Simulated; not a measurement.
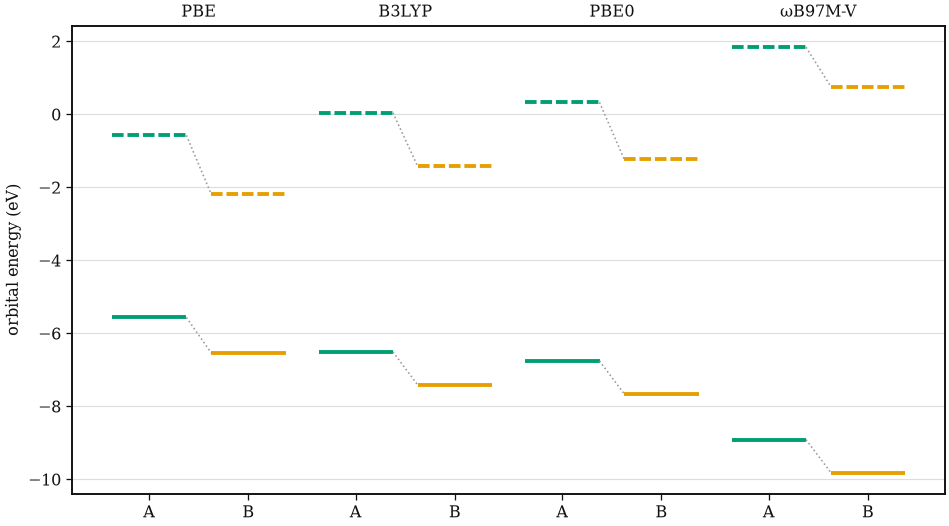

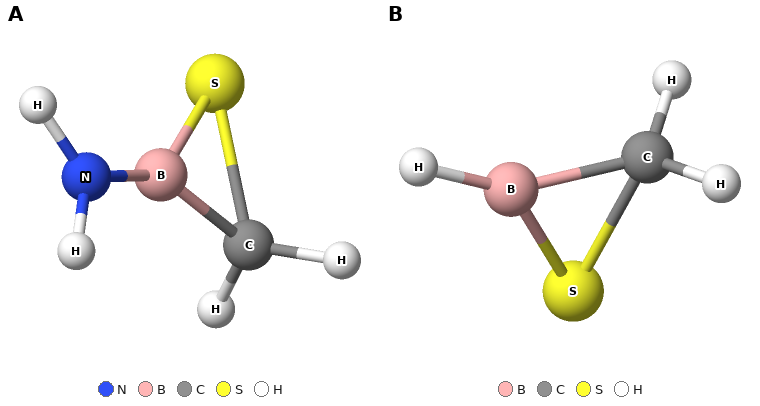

One change: A, CH₄BNS (SMILES NB1CS1), becomes B, CH₃BS (SMILES B1CS1). NH₂ on B is replaced by H. HOMO (solid) and LUMO (dashed) computed in def2-TZVPP at PBE0-D4/def2-TZVP geometries, both minima by their frequencies, gas phase. Empty levels above zero depend strongly on the basis.

What does the change do to HOMO and LUMO?

PBE: the HOMO falls by 0.97 eV, the LUMO falls by 1.61 eV, and the separation goes from 4.99 to 4.35 eV. B3LYP: the HOMO falls by 0.91 eV, the LUMO falls by 1.47 eV, and the separation goes from 6.55 to 5.99 eV. PBE0: the HOMO falls by 0.91 eV, the LUMO falls by 1.56 eV, and the separation goes from 7.08 to 6.43 eV. ωB97M-V: the HOMO falls by 0.90 eV, the LUMO falls by 1.08 eV, and the separation goes from 10.75 to 10.57 eV.

Do the functionals agree on the effect?

They agree on the direction for both levels; the HOMO shift lies between −0.97 and −0.90 eV and the LUMO shift between −1.61 and −1.08 eV, while the separations themselves differ by up to 6.2 eV between functionals.
